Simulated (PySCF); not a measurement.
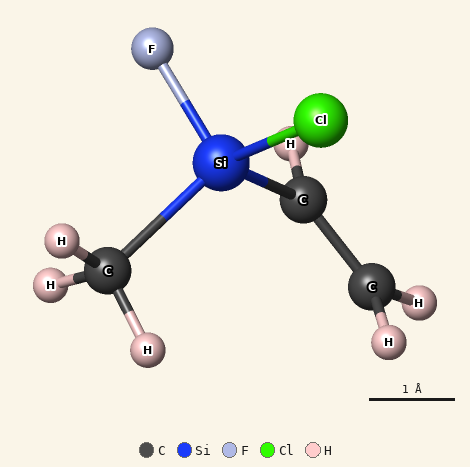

Figure 1. The starting structure (ball-and-stick view, seen at a tilt). Bond lengths as drawn: Cl–Si 2.02 Å, C–C 1.31 Å, C–H 1.05 to 1.10 Å, C–Si 1.87 to 1.93 Å and F–Si 1.62 Å.

## Geometry relaxation of C₃H₆ClFSi

The run: geometry relaxation of C₃H₆ClFSi. Method and program: PBE0-D3(BJ)/def2-SVP geometry optimisation, gas phase (PySCF 2.14.0).

**The input**
```
{"job": {"xc": "PBE0", "basis": "def2-SVP", "d3": "d3bj", "grid": 1, "shake": 0.01, "kind": "geom"}, "charge": 0, "multiplicity": 1}
C     -1.928510    -0.743970    -0.428560
C     -1.243400    -0.241970     0.574320
Si     0.322340     0.766880     0.402180
C      1.844720    -0.157030    -0.344130
F      0.750470     1.152080     1.919870
Cl     0.019390     2.526260    -0.536800
H     -2.841960    -1.291000    -0.279970
H     -1.647590    -0.553110    -1.464820
H     -1.583110    -0.426630     1.604990
H      2.697420     0.464150    -0.349810
H      2.037270    -1.051070     0.246260
H      1.612650    -0.472860    -1.352560
```

The first line tells a small driver script what to run in PySCF; the rest is the geometry in Å.

Launch command:
```bash
OMP_NUM_THREADS=1 python <driver script> task.json out
```

**The program's output**
```
step   0  E = -966.66576627  max force = 0.049240
step   1  E = -966.67170736  max force = 0.011473
step   2  E = -966.67232453  max force = 0.002395
step   3  E = -966.67238204  max force = 0.001096
step   4  E = -966.67239927  max force = 0.000426
step   5  E = -966.67239996  max force = 0.000297
optimisation converged
```

**Trajectory as extended XYZ (Å, eV, eV/Å), 6 frames, from step=0 to step=5**
```
12
Properties=species:S:1:pos:R:3:forces:R:3 step=0 energy=-26304.31532
C    -1.9285   -0.7440   -0.4286   -0.3173   0.0767  -1.0346
C    -1.2434   -0.2420    0.5743    1.0266   0.6488   1.0598
Si    0.3223    0.7669    0.4022    1.1438  -1.4780   0.3205
C     1.8447   -0.1570   -0.3441   -2.5320  -0.0157   0.6292
F     0.7505    1.1521    1.9199   -0.0046   0.0452   0.2163
Cl    0.0194    2.5263   -0.5368   -0.2034   0.6882  -0.5832
H    -2.8420   -1.2910   -0.2800   -0.5837  -0.5016   0.0760
H    -1.6476   -0.5531   -1.4648    0.0583  -0.0692  -0.2338
H    -1.5831   -0.4266    1.6050    0.0337   0.0298  -0.0746
H     2.6974    0.4642   -0.3498    1.3518   1.0336   0.0011
H     2.0373   -1.0511    0.2463    0.0826  -0.2948   0.2907
H     1.6126   -0.4729   -1.3526   -0.0558  -0.1630  -0.6676
12
Properties=species:S:1:pos:R:3:forces:R:3 step=1 energy=-26304.47698
C    -1.8884   -0.6653   -0.3727   -0.0467   0.0392   0.1475
C    -1.1955   -0.1744    0.6616    0.0142  -0.0193   0.0866
Si    0.4122    0.7375    0.4965   -0.1707   0.0109  -0.5900
C     1.7113   -0.2176   -0.4360    0.2530   0.3452   0.2953
F     0.9224    1.1110    1.9914    0.0618  -0.0338  -0.0839
Cl    0.0944    2.5188   -0.5321    0.0648  -0.1719   0.2024
H    -2.8258   -1.2163   -0.2297    0.0448   0.0205  -0.0245
H    -1.5690   -0.5229   -1.4091    0.0356  -0.0015  -0.0812
H    -1.5782   -0.3385    1.6767   -0.0456  -0.0080   0.0203
H     2.6355    0.3939   -0.4924   -0.1950  -0.2322  -0.0495
H     1.9350   -1.1516    0.0990    0.0622  -0.0529   0.0195
H     1.3942   -0.4749   -1.4584   -0.0785   0.1039   0.0575
12
Properties=species:S:1:pos:R:3:forces:R:3 step=2 energy=-26304.49378
C    -1.8905   -0.6579   -0.3651   -0.0417  -0.0183   0.0079
C    -1.2036   -0.1785    0.6772    0.0649   0.0101  -0.0112
Si    0.4037    0.7259    0.4737   -0.1106   0.0942  -0.1232
C     1.7153   -0.2152   -0.4303    0.1083   0.0298   0.0972
F     0.9357    1.0989    1.9595    0.0555   0.0124   0.0673
Cl    0.0896    2.5148   -0.5262    0.0132  -0.0991   0.0659
H    -2.8308   -1.2066   -0.2448   -0.0067   0.0031   0.0083
H    -1.5519   -0.5145   -1.3981   -0.0083  -0.0031  -0.0071
H    -1.5877   -0.3383    1.6935   -0.0080   0.0092  -0.0314
H     2.6351    0.3878   -0.5005   -0.0461  -0.0372  -0.0236
H     1.9485   -1.1496    0.1040   -0.0081   0.0022  -0.0215
H     1.3848   -0.4669   -1.4480   -0.0126  -0.0032  -0.0288
12
Properties=species:S:1:pos:R:3:forces:R:3 step=3 energy=-26304.49534
C    -1.9162   -0.6625   -0.3636    0.0370   0.0282  -0.0454
C    -1.2007   -0.1778    0.6573   -0.0184  -0.0215   0.0239
Si    0.4091    0.7242    0.4653   -0.0256   0.0437  -0.0563
C     1.7332   -0.2104   -0.4258    0.0067  -0.0371   0.0181
F     0.9379    1.0874    1.9565   -0.0020  -0.0039   0.0430
Cl    0.1043    2.5183   -0.5177   -0.0070  -0.0301   0.0123
H    -2.8584   -1.1995   -0.2102   -0.0015   0.0007   0.0029
H    -1.6036   -0.5360   -1.4074   -0.0061  -0.0045   0.0142
H    -1.5803   -0.3297    1.6757    0.0140   0.0158   0.0288
H     2.6522    0.3897   -0.4907    0.0167   0.0239  -0.0078
H     1.9626   -1.1485    0.1030   -0.0149   0.0027  -0.0143
H     1.4080   -0.4554   -1.4476    0.0012  -0.0178  -0.0194
12
Properties=species:S:1:pos:R:3:forces:R:3 step=4 energy=-26304.49581
C    -1.9098   -0.6583   -0.3626   -0.0042   0.0042   0.0124
C    -1.2004   -0.1775    0.6645   -0.0005  -0.0089  -0.0086
Si    0.4077    0.7240    0.4659    0.0106   0.0219  -0.0178
C     1.7297   -0.2137   -0.4285   -0.0086  -0.0056   0.0039
F     0.9394    1.0889    1.9566    0.0026  -0.0034   0.0127
Cl    0.0966    2.5146   -0.5190    0.0000  -0.0137   0.0046
H    -2.8532   -1.1948   -0.2149   -0.0035  -0.0013  -0.0082
H    -1.5917   -0.5293   -1.4041    0.0002  -0.0002   0.0067
H    -1.5802   -0.3279    1.6834    0.0025   0.0052   0.0019
H     2.6484    0.3871   -0.4981    0.0065   0.0092  -0.0044
H     1.9597   -1.1510    0.1010   -0.0065  -0.0021  -0.0020
H     1.4020   -0.4623   -1.4493    0.0008  -0.0053  -0.0012
12
Properties=species:S:1:pos:R:3:forces:R:3 step=5 energy=-26304.49583
C    -1.9103   -0.6558   -0.3589    0.0063   0.0032  -0.0061
C    -1.1994   -0.1762    0.6676   -0.0134  -0.0099   0.0013
Si    0.4092    0.7240    0.4653    0.0084   0.0056   0.0012
C     1.7281   -0.2161   -0.4310   -0.0028   0.0035  -0.0045
F     0.9435    1.0883    1.9558    0.0000  -0.0037  -0.0047
Cl    0.0963    2.5131   -0.5201    0.0019  -0.0015   0.0011
H    -2.8551   -1.1916   -0.2168    0.0016   0.0036   0.0152
H    -1.5895   -0.5268   -1.3993    0.0001   0.0012  -0.0067
H    -1.5777   -0.3242    1.6875   -0.0004   0.0022  -0.0003
H     2.6473    0.3844   -0.5036   -0.0011  -0.0024  -0.0018
H     1.9574   -1.1531    0.0990   -0.0001  -0.0018   0.0020
H     1.3984   -0.4662   -1.4510   -0.0006   0.0000   0.0033
```

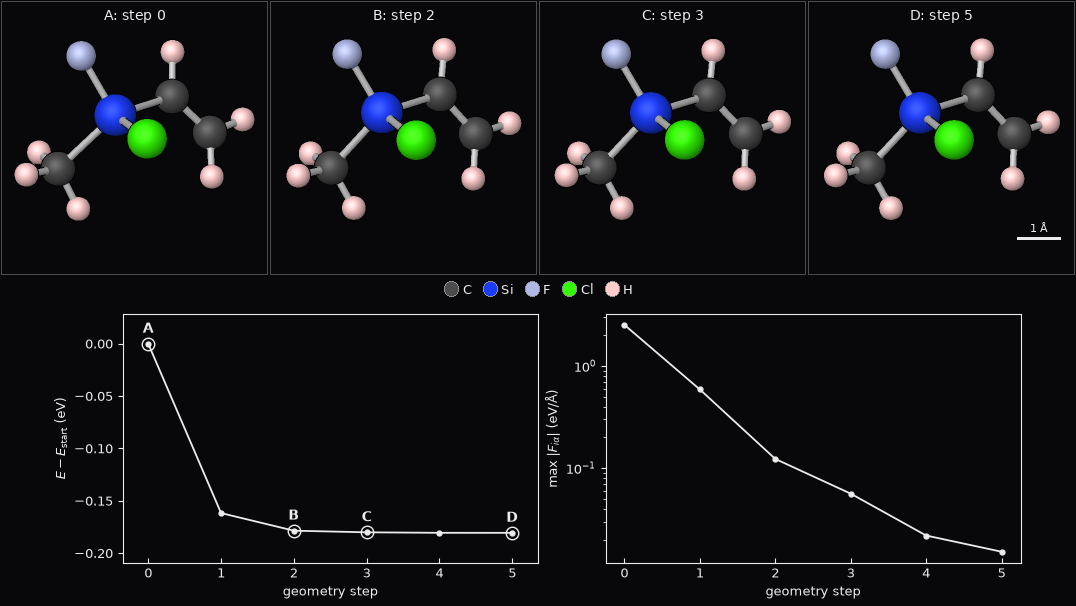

Figure 2. Frames of the relaxation (ball-and-stick view, seen at an oblique angle) above the curves, on which the letters mark them (steps are counted from 0).

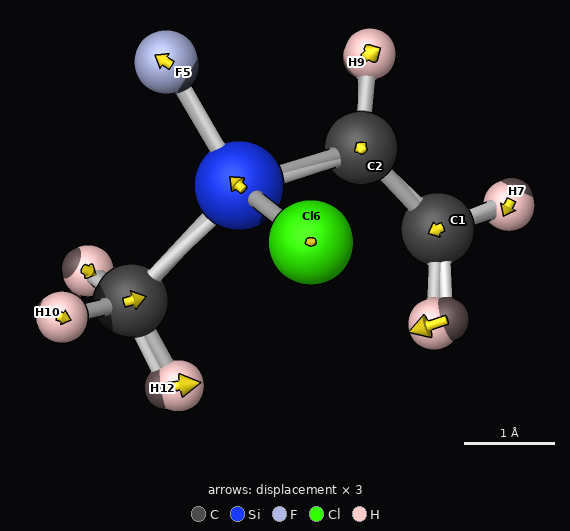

Figure 3. Start (faint) and end (solid) with the displacements as yellow arrows, magnified 3 times (ball-and-stick view, seen at an oblique angle). The two geometries are laid on each other by the best rigid fit. The atom that moves furthest after the best rigid fit is H8 (0.16 Å). By element the largest moves are H 0.16 Å, C 0.09 Å, Si 0.08 Å, F 0.08 Å, Cl 0.03 Å. Among the contacts that change: Si3–C4 1.931 → 1.851 Å, Si3–Cl6 2.017 → 2.066 Å, C4–H10 1.055 → 1.100 Å, C1–C2 1.314 → 1.338 Å. Among the angles that change: C4–Si3–F5 105.5° → 108.9°, C2–Si3–Cl6 112.8° → 109.9°, C4–Si3–Cl6 110.8° → 108.5°. Over 5 geometry steps the energy falls by 0.181 eV. The largest force component goes from 2.5 to 0.015 eV/Å. (Atoms are counted from 1 in the order of the input.)

**Summary**

- outcome: converged
- total energy: −966.672400 hartree
- dipole moment: 2.64 D
- point group: C1
- hardware: 1 CPU thread, shared host
- wall time: 38 s
- peak memory: 0.51 GiB

Hardware: one thread of Arm Neoverse V1. The machine was shared with other jobs.
